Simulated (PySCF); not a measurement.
H$_{6}$Hf$_{2}$O$_{6}$S

```yaml
atoms:
  - { symbol: Hf, position_ang: [-0.4679, 1.5252, -1.1890] }
  - { symbol: O, position_ang: [-1.4384, 3.0674, -0.5738] }
  - { symbol: O, position_ang: [-0.2518, 1.4668, -3.1027] }
  - { symbol: O, position_ang: [-1.1519, -0.1934, -0.4094] }
  - { symbol: S, position_ang: [1.5849, 1.2197, -0.0178] }
  - { symbol: Hf, position_ang: [0.6724, -0.9994, 0.8409] }
  - { symbol: O, position_ang: [1.9781, -1.2754, 2.2243] }
  - { symbol: O, position_ang: [0.9322, -2.4515, -0.3918] }
  - { symbol: O, position_ang: [-0.9785, -1.1539, 1.9525] }
  - { symbol: H, position_ang: [-1.7154, 3.9066, -0.2113] }
  - { symbol: H, position_ang: [0.0367, 1.4080, -4.0108] }
  - { symbol: H, position_ang: [-1.8405, -0.4642, 0.2181] }
  - { symbol: H, position_ang: [2.6554, -1.4533, 2.8717] }
  - { symbol: H, position_ang: [0.9709, -3.1802, -1.0050] }
  - { symbol: H, position_ang: [-1.0189, -1.4985, 2.8481] }
```

Geometry: PBE0-D3(BJ)/def2-SVP; core potentials replace the inner electrons of Hf.

The calculation used PySCF, CAM-B3LYP/def2-SVPD, SCF density, gas phase, scalar-relativistic core potentials on the heavy atoms.

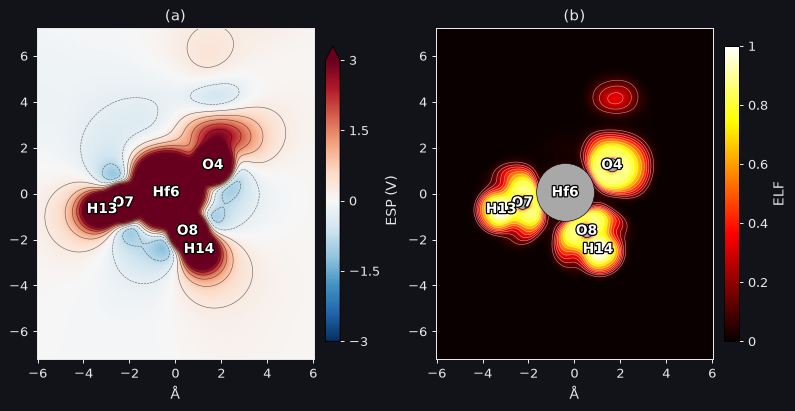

Figure 1. (a) electrostatic potential; (b) ELF on the plane of atoms O7, Hf6 and O8. Grey discs cover the atomic cores in the ELF map.

> Interpret the plot.

The plane passes through O, Hf and H nuclei. Hf–O (1.92 Å): the ELF peaks at about 0.80 in the valence shell of O, 0.5 Å from its nucleus, and drops to about 0.15 between the two atoms. O–H (0.95 Å): the ELF climbs to about 1 towards the hydrogen, as it does in any bond to H (an ordinary covalent bond to hydrogen). In this plane, outside the dense part of the molecule, the potential is most negative (−1.2 V) near O8.

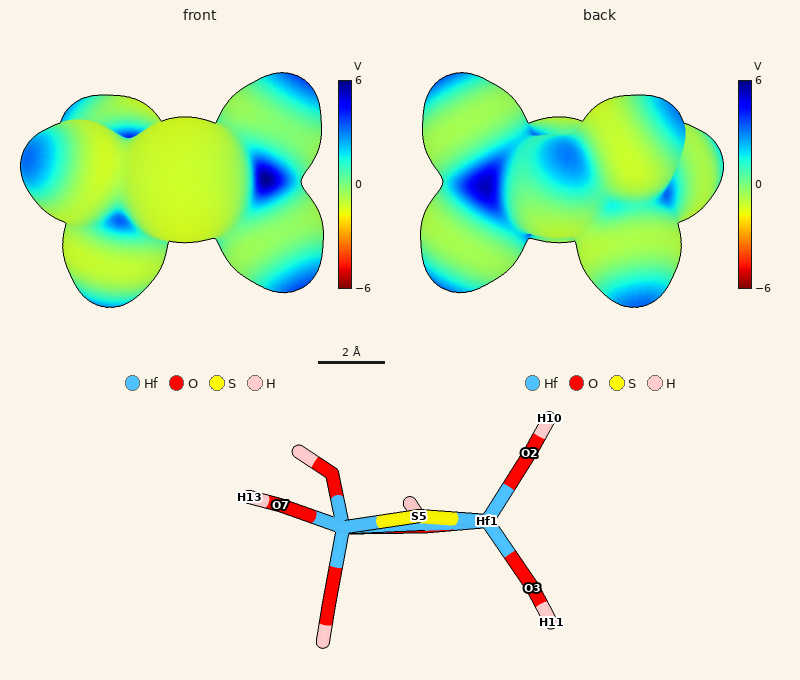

Figure 2. The electrostatic potential painted on the density surface at 0.004 e/bohr³, seen from the front and from behind; the colour scale runs from red (negative) to blue (positive). The bare structure is drawn below in the same view.

> Where is the surface potential most negative and most positive?

The most negative region (about −1.3 V) lies over S5, the most positive (about +5.1 V) over Hf1.

Cost: the TDDFT CAM-B3LYP/def2-SVPD run behind this (15 atoms in its input) took 11 min of wall time on one thread of Arm Neoverse V1, with a peak memory of 1.8 GiB. The host was shared with other jobs, which can slow a run.
